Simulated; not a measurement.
Run report: CH$_{5}$BGe, single-point calculation

- system: CH$_{5}$BGe, SMILES [BH]1[CH2][GeH2]1
- method: RKS BHLYP-d3bjatm/def2-SVPD

The geometry comes from this level: PBE0-D4/def2-TZVP.

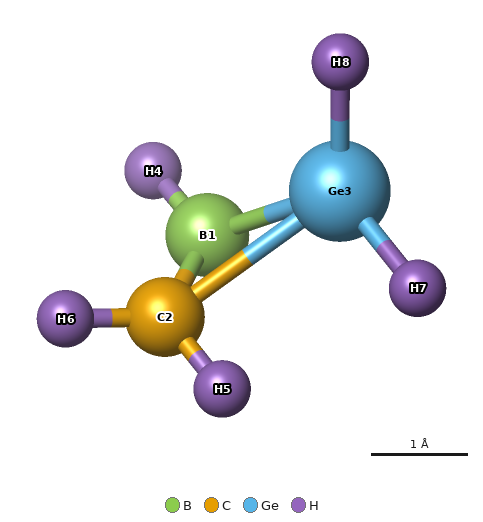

Fig. 1: The structure as given in the input (ball-and-stick view, seen at a tilt; atoms are numbered from 1 in the order of the input). Sticks mark near contacts. Bond lengths as drawn: B–C 1.47 Å, B–Ge 1.96 Å, B–H 1.19 Å, C–Ge 2.27 Å, C–H 1.09 Å and Ge–H 1.53 to 1.54 Å.

### Input file
```yaml
crystal:
  periodic: [false, false, false]
  atoms:
    - {symbol: B, position_ang: [-0.933950, 0.395569, -0.543129]}
    - {symbol: C, position_ang: [-0.052609, 0.934251, 0.495870]}
    - {symbol: Ge, position_ang: [0.170428, -1.197689, -0.236550]}
    - {symbol: H, position_ang: [-1.388063, 0.841257, -1.545082]}
    - {symbol: H, position_ang: [0.104389, 0.511120, 1.486753]}
    - {symbol: H, position_ang: [0.444653, 1.897434, 0.381714]}
    - {symbol: H, position_ang: [0.495480, -1.785502, 1.142984]}
    - {symbol: H, position_ang: [1.251672, -1.653539, -1.238361]}
basis:
  gaussian: {orbitals: def2-SVPD}
hamiltonian: {xc: {name: BHLYP}, dispersion: d3bjatm}
scf: {lower_state_search: off}
charge: 1
output: {forces: true}
```

Launch command:
```bash
dft run in.yaml --threads 2 --pin off --events-out ev --progress --plain --max-ram 4352MiB
```

### What the program printed
```
Error: YAML parse error: error: line 16 column 1: unknown field `charge`, expected one of crystal, accuracy, basis, kpoints, hamiltonian, magnetization, projection, total_charge, correlation, batch, efield, external_charges, scf, relax, neb, saddle, md, ramp, phonons, dielectric, real_time, elastic, magnetic_configurations, gw, evaluate, workflow, output, checkpoint, execution
  --> <input>:16:1
   |
14 | hamiltonian: {xc: {name: BHLYP}, dispersion: d3bjatm}
15 | scf: {lower_state_search: off}
16 | charge: 1
   | ^ unknown field `charge`, expected one of crystal, accuracy, basis, kpoints, hamiltonian, magnetization, projection, total_charge, correlation, batch, efield, external_charges, scf, relax, neb, saddle, md, ramp, phonons, dielectric, real_time, elastic, magnetic_configurations, gw, evaluate, workflow, output, checkpoint, execution
17 | output: {forces: true}
   |
```

### Outcome

```csv
quantity,value
outcome,refused by the program
hardware,"2 threads of Arm Neoverse V1, 23 GiB of memory available, shared host"
```

The input was spoiled on purpose: key. The program refused the input: “YAML parse error: error: line 16 column 1: unknown field `charge`, expected one of crystal, accuracy, basis, kpoints, hamiltonian, magnetization, projection, total_charge, correlation, batch, efield, external_charges, scf, relax, neb, saddle, md, ramp, phonons, dielectric, real_time, elastic, magnetic_configurations, …”

Cost: the run behind this (8 atoms in its input) lasted 0.05 s of wall time on 2 threads of Arm Neoverse V1. The machine was shared with other jobs. The program was a development build.
